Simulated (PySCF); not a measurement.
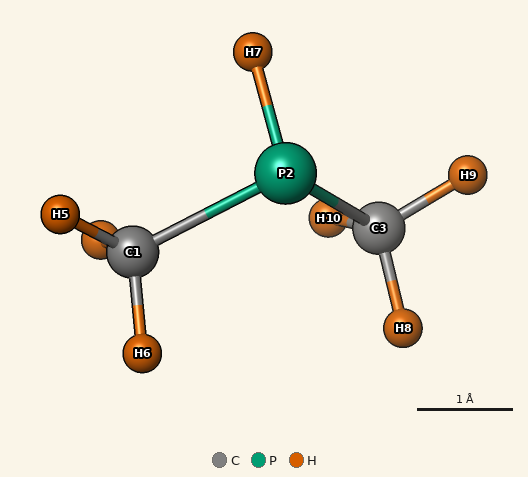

**Figure 1.** The structure as given in the input (ball-and-stick view, seen at a tilt; atoms are numbered from 1 in the order of the input). Bond lengths as drawn: C–H 1.09 Å, C–P 1.84 Å and H–P 1.42 Å.

Polarizability calculation, with input and output: C2H7P

C2H7P (dimethylphosphine), SMILES CPC, computed with HF/def2-SVP, RHF (PySCF 2.14.0).

The geometry comes from this level: PBE0-D4/def2-TZVP.

Output:
```
converged SCF energy = -420.381629372181
E(HF) = -420.381629372
isotropic polarizability 43.0374 bohr^3
```

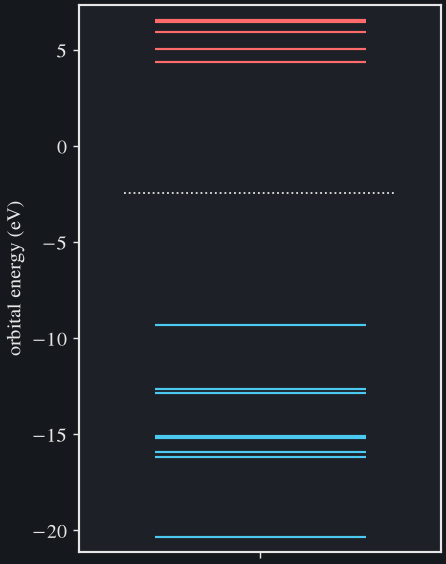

**Figure 2.** Orbital energies near the frontier; the dotted line parts filled from empty levels, and levels within 0.02 eV of each other stand side by side. Highest filled −9.30 eV, lowest empty 4.39 eV, 13.69 eV apart.

This output came from the following input.

The input (job.py):
```python
import numpy
from pyscf import gto, scf
from pyscf.prop.polarizability import rhf

mol = gto.M(
    atom='''
C     -1.776135     1.063443    -1.723865
P      1.212713     1.610028    -0.019067
C      1.228039    -1.154094     2.101716
H     -1.975161    -0.872619    -2.408872
H     -1.896321     2.360022    -3.324028
H     -3.351524     1.487366    -0.459241
H      2.851786     0.598741    -1.892428
H     -0.171587    -0.859636     3.590045
H      3.075416    -1.309958     3.006705
H      0.802793    -2.923312     1.128979
''',
    charge=0,
    spin=0,
    verbose=3,
    max_memory=1860,
    unit='bohr',
    basis='def2-svp',
)

mf = scf.RHF(mol)
mf.conv_tol = 0.001
mf.kernel()

e_final = mf.e_tot
print('E(%s) = %.9f' % ('HF', e_final))
pol = rhf.Polarizability(mf)
alpha = pol.polarizability()
print('isotropic polarizability %.4f bohr^3' % (numpy.trace(alpha) / 3))
alpha_w = pol.polarizability_with_freq(freq=0.0774)
beta = pol.hyper_polarizability()
```

Command:
```bash
OMP_NUM_THREADS=1 python job.py
```

Results in brief:

```csv
quantity,value
outcome,converged
total energy,−420.381629 hartree
basis functions,81
HOMO,−9.30 eV
LUMO,4.39 eV
dipole moment,1.26 D
hardware,"1 thread of Arm Neoverse V2, 24 GiB of memory available, shared host"
wall time,18 s
peak memory,0.15 GiB
```
